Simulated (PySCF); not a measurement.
```xyz
5
charge 0, multiplicity 1
F     1.2943   -1.0988   -0.1000
Ge    0.0033    0.0008   -0.0073
F     0.6153    1.5847   -0.0107
F    -1.0265   -0.2127   -1.3408
F    -0.8692   -0.2683    1.4245
```

What structure does this define?

It has 5 atoms: 1 germanium and 4 fluorine (GeF4). Its SMILES string is `[F][Ge]([F])([F])[F]`. The point group is Td. Coordination: 1 Ge tetrahedral.

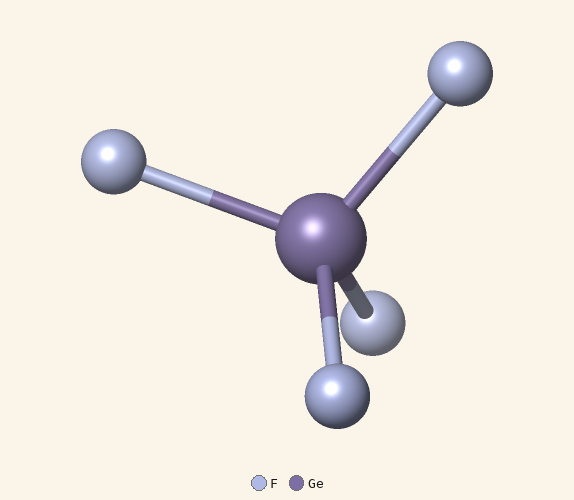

Simulated data, not a measurement (program: PySCF).

Timing: the TDDFT PBE0/aug-cc-pVTZ run behind this (5 atoms in its input) took 27 s (wall time) on one thread of Arm Neoverse V2, with a peak memory of 0.86 GiB. The host was shared with other jobs.
